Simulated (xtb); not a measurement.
# C5H6AuOP (Au(phosphinine)(OH)) at GFN1-xTB

We compute a geometry optimisation of C5H6AuOP (Au(phosphinine)(OH)). 

The results are computed with xtb 6.7.1.

7 further runs of the same task are left out: 7 set aside as unsound or not needed.

### 1 The molecule

The species is C5H6AuOP (14 atoms), meant as a singlet with charge 0. SMILES: `[OH][Au]<-[p]1ccccc1`. Geometry: a GFN2-xTB relaxation, a rough one for these elements and not checked as a minimum. This is one conformer, not always the lowest. The run starts from this shape.

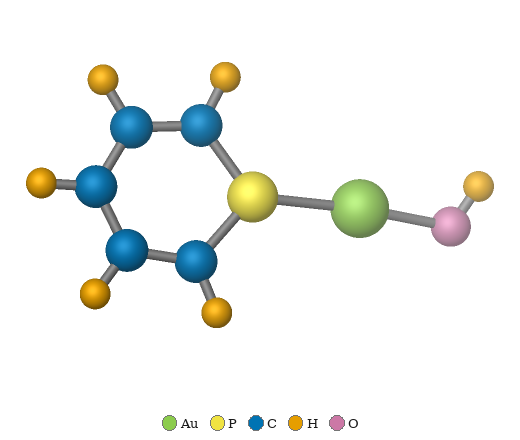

Viewed from a chosen angle; gold green, phosphorus yellow, carbon blue, hydrogen amber, oxygen pink.

### 2 A structure relaxation at GFN1-xTB

The input, coord:

```
$coord
      0.971149152706     -2.682201672249     -4.838360283186  au
      0.265676595861     -1.042618594740     -1.024892963691  p
      2.337024298325      0.615597182358      0.859806489443  c
      1.581455101916      1.961233361182      2.964488960745  c
     -0.909374005692      2.141456541687      3.761329775716  c
     -2.902033512327      0.976194721459      2.516945122650  c
     -2.620917854027     -0.471864613319      0.363904559819  c
      4.317873016680      0.560492768564      0.352774072945  h
      3.014283244129      2.943078363753      4.044467440969  h
     -1.318461917151      3.247588831476      5.427406813493  h
     -4.787451061388      1.225940926090      3.268678175026  h
     -4.263297726201     -1.325208239416     -0.507977279561  h
      1.309523512582     -3.851998835176     -8.381747944949  o
      3.004551154587     -4.297671844408     -8.806785144900  h
$end
```

The run is started by

```console
xtb coord -o vtight --gfn1 | tee coord.out
```

Output:

```text
* xtb version 6.7.1
   ID    Z sym.   atoms
    1   79 au     1
    2   15 p      2
    3    6 c      3-7
    4    1 h      8-12, 14
    5    8 o      13

           -------------------------------------------------
          |                Calculation Setup                |
           -------------------------------------------------

          program call               : xtb coord -o vtight --gfn1
          coordinate file            : coord
          omp threads                :                     1

########################################################################
[WARNING] Please study the warnings concerning your input carefully
-1- prog_main_parseArguments: The use of '--gfn1' is discouraged, please use '--gfn 1' next time
########################################################################

           -------------------------------------------------
          |                 G F N 1 - x T B                 |
           -------------------------------------------------

      * Hamiltonian:
        H0-scaling (s, p, d)           1.850000    2.250000    2.000000
        zeta-weighting                 0.000000
      * Dispersion:
        s8                             2.400000
        a1                             0.630000
        a2                             5.000000
        s9                             0.000000
      * Repulsion:
        kExp                           1.500000
        rExp                           1.000000
      * Coulomb:
        alpha                          2.000000
        third order                    atomic
        anisotropic                    false
      * Halogen bond correction:
        rad-scale                      1.300000
        damping                        0.440000

          ...................................................
          :                      SETUP                      :
          :.................................................:
          :  # basis functions                  56          :
          :  # atomic orbitals                  54          :
          :  # shells                           30          :
          :  # electrons                        48          :
          :  # halogen bonds                     0          :
          :  max. iterations                   250          :
          :  Hamiltonian                  GFN1-xTB          :
          :  restarted?                      false          :
          :  GBSA solvation                  false          :
          :  PC potential                    false          :
          :  electronic temp.          300.0000000     K    :
          :  accuracy                    1.0000000          :
          :  -> integral cutoff          0.2500000E+02      :
          :  -> integral neglect         0.1000000E-07      :
          :  -> SCF convergence          0.1000000E-05 Eh   :
          :  -> wf. convergence          0.2000000E-04 e    :
          :  Broyden damping             0.4000000          :
          :  net charge                          0          :
          :  unpaired electrons                  0          :
          ...................................................

 iter      E             dE          RMSdq      gap      omega  full diag
   1    -25.2247462 -0.252247E+02  0.947E+00    2.73       0.0  T
   2    -25.2822759 -0.575297E-01  0.526E+00    1.98       1.0  T
   3    -24.7284591  0.553817E+00  0.398E+00    2.17       1.0  T
[... 9 lines of this table left out ...]
  13    -25.3194091 -0.160533E-09  0.469E-05    2.14     570.4  T

   *** convergence criteria satisfied after 13 iterations ***

         #    Occupation            Energy/Eh            Energy/eV
      -------------------------------------------------------------
         1        2.0000           -0.7889452             -21.4683
       ...           ...                  ...                  ...
        18        2.0000           -0.4574089             -12.4467
        19        2.0000           -0.4481610             -12.1951
        20        2.0000           -0.4278964             -11.6437
[... 8 lines of this table left out ...]
        29                         -0.1941658              -5.2835
       ...                                ...                  ...
        54                          1.1601690              31.5698
      -------------------------------------------------------------
                  HL-Gap            0.0785750 Eh            2.1381 eV
             Fermi-level           -0.3531171 Eh           -9.6088 eV

 SCC (total)                   0 d,  0 h,  0 min,  0.029 sec
 SCC setup                      ...        0 min,  0.000 sec (  0.577%)
 Dispersion                     ...        0 min,  0.000 sec (  0.244%)
 classical contributions        ...        0 min,  0.000 sec (  0.097%)
 integral evaluation            ...        0 min,  0.006 sec ( 21.378%)
 iterations                     ...        0 min,  0.009 sec ( 33.086%)
 molecular gradient             ...        0 min,  0.012 sec ( 43.575%)
 printout                       ...        0 min,  0.000 sec (  0.968%)

[... 42 lines left out ...]
          :   energy convergence         0.1000000E-06 Eh   :
[... 27 lines left out ...]
 * total energy  :   -25.0311272 Eh     change       -0.7799628E-10 Eh
[... 33 lines left out ...]
 * total energy  :   -25.0325554 Eh     change       -0.4443546E-03 Eh
[... 35 lines left out ...]
 * total energy  :   -25.0327458 Eh     change       -0.9309721E-04 Eh
[... 36 lines left out ...]
 * total energy  :   -25.0328172 Eh     change       -0.3833219E-04 Eh
[... 35 lines left out ...]
 * total energy  :   -25.0328805 Eh     change       -0.2834574E-04 Eh
[... 36 lines left out ...]
 * total energy  :   -25.0329508 Eh     change       -0.2088826E-04 Eh
[... 34 lines left out ...]
 * total energy  :   -25.0329622 Eh     change       -0.2596956E-05 Eh
[... 34 lines left out ...]
 * total energy  :   -25.0329658 Eh     change       -0.1839833E-05 Eh
[... 35 lines left out ...]
 * total energy  :   -25.0329691 Eh     change       -0.1161363E-05 Eh
[... 32 lines left out ...]
 * total energy  :   -25.0329699 Eh     change       -0.2726517E-06 Eh
[... 41 lines left out ...]
 * total energy  :   -25.0329704 Eh     change       -0.2897848E-06 Eh
[... 35 lines left out ...]
 * total energy  :   -25.0329941 Eh     change       -0.1757301E-04 Eh
[... 35 lines left out ...]
 * total energy  :   -25.0330161 Eh     change       -0.1030686E-04 Eh
[... 35 lines left out ...]
 * total energy  :   -25.0330301 Eh     change       -0.3930656E-05 Eh
[... 35 lines left out ...]
 * total energy  :   -25.0330317 Eh     change       -0.4537302E-06 Eh
[... 34 lines left out ...]
 * total energy  :   -25.0330323 Eh     change       -0.3188374E-06 Eh
[... 32 lines left out ...]
 * total energy  :   -25.0330338 Eh     change       -0.7861205E-06 Eh
[... 31 lines left out ...]
 * total energy  :   -25.0330348 Eh     change       -0.3934113E-06 Eh
[... 30 lines left out ...]
 * total energy  :   -25.0330352 Eh     change       -0.1937574E-06 Eh
[... 29 lines left out ...]
 * total energy  :   -25.0330357 Eh     change       -0.2380504E-06 Eh
[... 29 lines left out ...]
 * total energy  :   -25.0330363 Eh     change       -0.3341676E-06 Eh
[... 40 lines left out ...]
 * total energy  :   -25.0330368 Eh     change       -0.2269581E-06 Eh
[... 34 lines left out ...]
 * total energy  :   -25.0330376 Eh     change       -0.4958458E-06 Eh
[... 34 lines left out ...]
 * total energy  :   -25.0330385 Eh     change       -0.3831527E-06 Eh
[... 33 lines left out ...]
 * total energy  :   -25.0330390 Eh     change       -0.2535490E-06 Eh
[... 33 lines left out ...]
 * total energy  :   -25.0330393 Eh     change       -0.1436900E-06 Eh
[... 29 lines left out ...]
 * total energy  :   -25.0330396 Eh     change       -0.1632201E-06 Eh
[... 32 lines left out ...]
 * total energy  :   -25.0330399 Eh     change       -0.1245763E-06 Eh
[... 19 lines left out ...]
   *** GEOMETRY OPTIMIZATION CONVERGED AFTER 56 ITERATIONS ***
[... 18 lines left out ...]
 final structure:
[... 61 lines left out ...]
          :  -> SCF convergence          0.1000000E-05 Eh   :
[... 11 lines left out ...]
   *** convergence criteria satisfied after 3 iterations ***
[... 16 lines left out ...]
 SCC (total)                   0 d,  0 h,  0 min,  0.034 sec
 SCC setup                      ...        0 min,  0.000 sec (  0.427%)
 Dispersion                     ...        0 min,  0.000 sec (  0.270%)
 classical contributions        ...        0 min,  0.000 sec (  0.085%)
 integral evaluation            ...        0 min,  0.009 sec ( 27.303%)
 iterations                     ...        0 min,  0.003 sec (  9.330%)
 molecular gradient             ...        0 min,  0.021 sec ( 61.266%)
 printout                       ...        0 min,  0.000 sec (  1.230%)

         :::::::::::::::::::::::::::::::::::::::::::::::::::::
         ::                     SUMMARY                     ::
         :::::::::::::::::::::::::::::::::::::::::::::::::::::
         :: total energy             -25.033040005614 Eh    ::
         :: gradient norm              0.000342992207 Eh/a0 ::
         :: HOMO-LUMO gap              2.132711438885 eV    ::
         ::.................................................::
         :: SCC energy               -25.316313770067 Eh    ::
         :: -> electrostatic           0.102089454570 Eh    ::
         :: repulsion energy           0.290521577344 Eh    ::
         :: dispersion energy         -0.007247812891 Eh    ::
         :: halogen bond corr.         0.000000000000 Eh    ::
         :: add. restraining           0.000000000000 Eh    ::
         :: total charge              -0.000000000000 e     ::
         :::::::::::::::::::::::::::::::::::::::::::::::::::::

           -------------------------------------------------
          |                Property Printout                |
           -------------------------------------------------

    * Orbital Energies and Occupations

         #    Occupation            Energy/Eh            Energy/eV
      -------------------------------------------------------------
         1        2.0000           -0.7862371             -21.3946
       ...           ...                  ...                  ...
        12        2.0000           -0.5226317             -14.2215
        13        2.0000           -0.5179870             -14.0951
        14        2.0000           -0.4879783             -13.2786
[... 20 lines of this table left out ...]
        35                         -0.0878628              -2.3909
       ...                                ...                  ...
        54                          1.1833233              32.1999
      -------------------------------------------------------------
                  HL-Gap            0.0783757 Eh            2.1327 eV
             Fermi-level           -0.3484454 Eh           -9.4817 eV

  Mulliken/CM5 charges         n(s)   n(p)   n(d)
     1au    0.27680  0.46928   0.926  0.392  9.404
     2p     0.05781 -0.15761   1.803  2.903  0.236
     3c    -0.05593 -0.06730   1.056  3.000  0.000
[... 10 lines of this table left out ...]
    14h     0.31423  0.48531   0.686  0.000  0.000

Wiberg/Mayer (AO) data.
largest (>0.10) Wiberg bond orders for each atom

 ---------------------------------------------------------------------------
     #   Z sym  total        # sym  WBO       # sym  WBO       # sym  WBO
 ---------------------------------------------------------------------------
     1  79 au   1.896 --    13 o    0.969     2 p    0.718
     2  15 p    3.641 --     7 c    1.332     3 c    1.330     1 au   0.718
                             5 c    0.114
     3   6 c    3.978 --     4 c    1.452     2 p    1.330     8 h    0.969
     4   6 c    3.992 --     3 c    1.452     5 c    1.423     9 h    0.970
     5   6 c    3.960 --     4 c    1.423     6 c    1.423    10 h    0.973
                             2 p    0.114
     6   6 c    3.992 --     7 c    1.452     5 c    1.423    11 h    0.970
     7   6 c    3.975 --     6 c    1.452     2 p    1.332    12 h    0.968
     8   1 h    1.004 --     3 c    0.969
[... 5 lines of this table left out ...]
    14   1 h    0.905 --    13 o    0.888
 ---------------------------------------------------------------------------

Topologies differ in total number of bonds
Writing topology from bond orders to xtbtopo.mol

 dipole moment from electron density (au)
     X       Y       Z
   0.3220   0.9150   1.9591  total (Debye):    5.557

           -------------------------------------------------
          |                Geometry Summary                 |
           -------------------------------------------------

      molecular mass/u    :      310.0410597
   center of mass at/Å    :        0.3594945      -0.8783365      -1.7344412
  moments of inertia/u·Å² :        0.1004050E+03   0.1150688E+04   0.1250913E+04
rotational constants/cm⁻¹ :        0.1678963E+00   0.1465004E-01   0.1347627E-01

 * 14 selected distances

     #   Z          #   Z                                           value/Å
     1  79 au       2  15 p                                       2.2389781 (max)
     2  15 p        3   6 c                                       1.7177100
     3   6 c        4   6 c                                       1.3880082
     4   6 c        5   6 c                                       1.3898846
     5   6 c        6   6 c                                       1.3899510
     2  15 p        7   6 c                                       1.7171903
     6   6 c        7   6 c                                       1.3879613
     3   6 c        8   1 h                                       1.0849649
     4   6 c        9   1 h                                       1.0866829
     5   6 c       10   1 h                                       1.0845180
     6   6 c       11   1 h                                       1.0866597
     7   6 c       12   1 h                                       1.0848293
     1  79 au      13   8 o                                       1.9358115
    13   8 o       14   1 h                                       0.9517520 (min)

 * 6 distinct bonds (by element types)

   Z      Z             #   av. dist./Å        max./Å        min./Å
   1 H    6 C           5     1.0855310     1.0866829     1.0845180
   6 C    6 C           4     1.3889513     1.3899510     1.3879613
   1 H    8 O           1     0.9517520     0.9517520     0.9517520
   6 C   15 P           2     1.7174501     1.7177100     1.7171903
   8 O   79 Au          1     1.9358115     1.9358115     1.9358115
  15 P   79 Au          1     2.2389781     2.2389781     2.2389781

optimized geometry written to: xtbopt.coord

           -------------------------------------------------
          | TOTAL ENERGY              -25.033040005614 Eh   |
          | GRADIENT NORM               0.000342992207 Eh/α |
          | HOMO-LUMO GAP               2.132711438885 eV   |
           -------------------------------------------------

------------------------------------------------------------------------
------------------------------------------------------------------------
 total:
 * wall-time:     0 d,  0 h,  0 min,  1.401 sec
 *  cpu-time:     0 d,  0 h,  0 min,  1.394 sec
 * ratio c/w:     0.995 speedup
 SCF:
 * wall-time:     0 d,  0 h,  0 min,  0.029 sec
 *  cpu-time:     0 d,  0 h,  0 min,  0.028 sec
 * ratio c/w:     0.982 speedup
 ANC optimizer:
 * wall-time:     0 d,  0 h,  0 min,  1.354 sec
 *  cpu-time:     0 d,  0 h,  0 min,  1.349 sec
 * ratio c/w:     0.997 speedup
```

Standard error:

```text
normal termination of xtb
```

It took 1.5 s on 1 thread of Intel Xeon at 2.50GHz (Skylake/Cascade Lake), shared host.

Step by step:

| step | energy from the first frame kept (eV) |
| --- | --- |
| 0 | 0.0000 |
| 3 | -0.0415 |
| 6 | -0.0460 |
| 9 | -0.0491 |
| 12 | -0.0499 |
| 15 | -0.0501 |
| 18 | -0.0501 |
| 21 | -0.0503 |
| 24 | -0.0514 |
| 27 | -0.0518 |
| 30 | -0.0518 |
| 33 | -0.0519 |
| 36 | -0.0519 |
| 39 | -0.0519 |
| 42 | -0.0520 |
| 45 | -0.0520 |
| 48 | -0.0520 |
| 51 | -0.0520 |
| 54 | -0.0520 |
| 55 | -0.0520 |

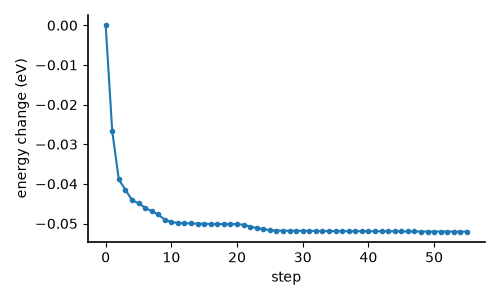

Energy along the run.

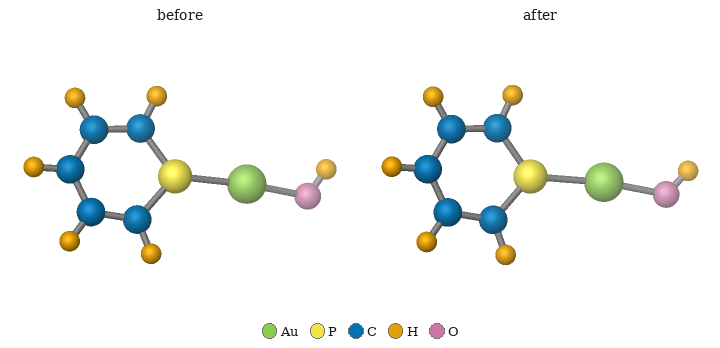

Before and after, at one scale.

After the run. Bond lengths: Au1–P2 2.239 Å, P2–C3 1.718 Å, C3–C4 1.388 Å, C4–C5 1.390 Å, C5–C6 1.390 Å, P2–C7 1.717 Å, C6–C7 1.388 Å, Au1–O13 1.936 Å, C3–H8 1.085 Å, C4–H9 1.087 Å, C5–H10 1.085 Å, C6–H11 1.087 Å, C7–H12 1.085 Å, O13–H14 0.952 Å. Some angles: Au1–P2–C3 128.7°, Au1–P2–C7 128.2°, C3–P2–C7 103.0°, P2–Au1–O13 173.7°, P2–C3–C4 123.4°, C3–C4–C5 123.6°, C4–C5–C6 122.9°, C5–C6–C7 123.7°, P2–C7–C6 123.4°, P2–C3–H8 118.7°.

### 3 Results

At GFN1-xTB:

| quantity | value |
| --- | --- |
| total energy at the end | -25.03304 Eh |
| dipole moment | 5.56 D |
| HOMO energy | -10.55 eV |
| LUMO energy | -8.42 eV |
| HOMO–LUMO gap | 2.13 eV |
| dispersion energy | -19.03 kJ/mol |

In words: At the final geometry: Bond lengths: Au1–P2 2.239 Å, P2–C3 1.718 Å, C3–C4 1.388 Å, C4–C5 1.390 Å, C5–C6 1.390 Å, P2–C7 1.717 Å, C6–C7 1.388 Å, Au1–O13 1.936 Å, C3–H8 1.085 Å, C4–H9 1.087 Å, C5–H10 1.085 Å, C6–H11 1.087 Å, C7–H12 1.085 Å, O13–H14 0.952 Å. Some angles: Au1–P2–C3 128.7°, Au1–P2–C7 128.2°, C3–P2–C7 103.0°, P2–Au1–O13 173.7°, P2–C3–C4 123.4°, C3–C4–C5 123.6°, C4–C5–C6 122.9°, C5–C6–C7 123.7°, P2–C7–C6 123.4°, P2–C3–H8 118.7°. The optimisation took 56 steps and changed the energy by -0.052 eV.
